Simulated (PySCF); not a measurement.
# Geometry relaxation of H2O

H2O, computed with RKS PBE0-D4/def2-TZVP, density fitting (PySCF 2.14.0).

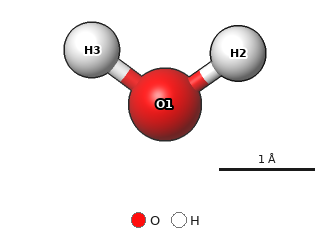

The input geometry (ball-and-stick view, seen at a tilt; atoms are numbered from 1 in the order of the input).

### Key numbers

| quantity | value |
| --- | --- |
| outcome | converged |
| total energy | −2078.3380 eV |
| largest force (length of the vector) at the end | 0.004 eV/Å |
| hardware | 4 threads of Arm Neoverse V1, 23 GiB of memory available, shared host |
| wall time | 2 s (CPU time 4.7 s) |
| peak memory | 0.42 GiB |

### Input file
```python
import json, numpy as np
from pyscf import gto, scf, dft, mp, cc
EV, BOHR = 27.211386245988, 0.529177210903
mol = gto.M(atom="""
O 0.981738 -0.008919 -0.253288
H 0.634195 -0.904365 -0.359467
H 1.308872 0.047959 0.654571
""", basis="def2-tzvp", charge=0, spin=0, max_memory=8670, verbose=0)
def mean_field(mol, dm=None):
    mf = dft.RKS(mol, xc="pbe0").density_fit()
    mf.conv_tol = 1e-9; mf.grids.level = 4
    mf.kernel(dm0=dm)
    if not mf.converged: mf = mf.newton().run(mf.mo_coeff, mf.mo_occ)
    assert mf.converged
    return mf
def d4(mol):
    from pyscf.dispersion.dftd4 import DFTD4Dispersion
    real = gto.M(atom=[(mol.atom_pure_symbol(i), mol.atom_coord(i)) for i in range(3)], unit='B', charge=mol.charge, spin=None, basis='def2-svp', verbose=0)
    r = DFTD4Dispersion(real, xc="pbe0", atm=True).get_dispersion(grad=True); return r["energy"], r["gradient"]
def energy_and_gradient(mol, dm=None):
    mf = mean_field(mol, dm); e, g = d4(mol)
    return mf, (mf.e_tot + e) * EV, (mf.nuc_grad_method().kernel()[:3] + g) * EV / BOHR
out = {}
# rational-function steps on a BFGS-updated Hessian; the first Hessian (eV/A^2) comes from GFN2-xTB
H = np.load("h0.npy"); x = mol.atom_coords(unit="A").ravel(); dm = old = None; trust = 0.2; steps = []
for it in range(90):
    mol.set_geom_(x.reshape(-1, 3), unit="A"); mf, e, g = energy_and_gradient(mol, dm); g = g.ravel(); dm = mf.make_rdm1()
    print(f"relax step {it + 1}: E = {e:.6f} eV, largest force component {abs(g).max():.4f} eV/A", flush=True); steps.append([e, x.reshape(-1, 3).tolist(), (-g).reshape(-1, 3).tolist()])
    if abs(g).max() < 0.008: out['converged'] = True; break
    if old is not None:
        s, z = x - old[0], g - old[1]
        if s @ z > 1e-8: H = H + np.outer(z, z) / (s @ z) - np.outer(H @ s, H @ s) / (s @ H @ s)
        trust = max(0.03, trust / 2) if e > old[2] + 1e-4 else min(0.35, trust * 1.3)
    w, V = np.linalg.eigh(H); w = np.maximum(abs(w), 0.08); f = V.T @ g; M = np.diag(np.append(w, 0.0)); M[-1, :-1] = M[:-1, -1] = f
    dx = V @ (-f / (w - np.linalg.eigvalsh(M)[0])); big = np.linalg.norm(dx.reshape(-1, 3), axis=1).max(); dx *= min(1, trust / big)
    old = (x, g, e); x = x + dx
out.update(energy=e, forces=steps[-1][2], positions=steps[-1][1], steps=steps)
out['s2'] = mf.spin_square()[0]; out['nelec'] = mol.nelec
print(f"Total energy {out['energy']:.6f} eV, <S^2> {out['s2']:.4f}")
json.dump(out, open("out.json", "w"), default=float)
```

Run as:
```bash
OMP_NUM_THREADS=4 python run.py
```

### The program's output
```
relax step 1: E = -2078.334186 eV, largest force component 0.3557 eV/A
relax step 2: E = -2078.337958 eV, largest force component 0.0555 eV/A
relax step 3: E = -2078.338025 eV, largest force component 0.0029 eV/A
```

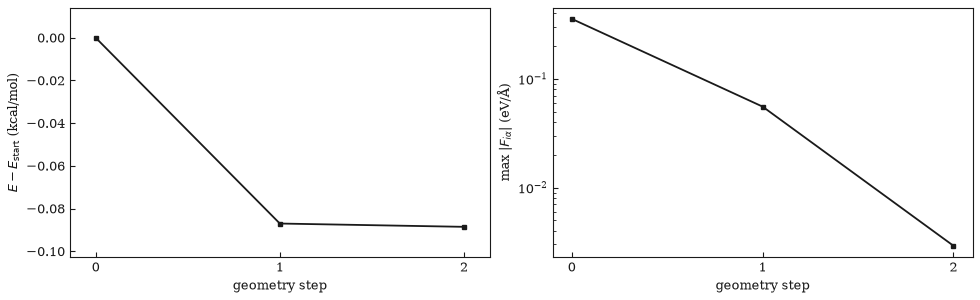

Progress of the relaxation, step by step (the first geometry is step 0 here and step 1 in the log). The largest moves after the best rigid fit, 0.012 Å, are those of H2 and H3. By element the largest moves are H 0.012 Å, O 0.002 Å. Among the contacts that change: O1–H2 0.966 → 0.960 Å. The energy falls by 0.09 kcal/mol in 2 geometry steps. The largest force component goes from 0.36 to 0.0029 eV/Å. (Atoms are counted from 1 in the order of the input.)

```
Total energy -2078.338025 eV, <S^2> 0.0000
```

### Trajectory as extended XYZ (Å, eV, eV/Å), 3 frames, from step=1 to step=3
```
3
Properties=species:S:1:pos:R:3:forces:R:3 step=1 energy=-2078.33419
O     0.9817   -0.0089   -0.2533    0.0002  -0.2021   0.2084
H     0.6342   -0.9044   -0.3595    0.1651   0.3310   0.1474
H     1.3089    0.0480    0.6546   -0.1653  -0.1289  -0.3557
3
Properties=species:S:1:pos:R:3:forces:R:3 step=2 energy=-2078.33796
O     0.9818   -0.0073   -0.2548   -0.0004   0.0391  -0.0413
H     0.6396   -0.8976   -0.3503   -0.0224  -0.0506  -0.0142
H     1.3033    0.0393    0.6470    0.0228   0.0115   0.0555
3
Properties=species:S:1:pos:R:3:forces:R:3 step=3 energy=-2078.33803
O     0.9816   -0.0072   -0.2548    0.0002  -0.0023   0.0029
H     0.6391   -0.8984   -0.3512    0.0005   0.0017  -0.0004
H     1.3038    0.0396    0.6479   -0.0007   0.0005  -0.0025
```
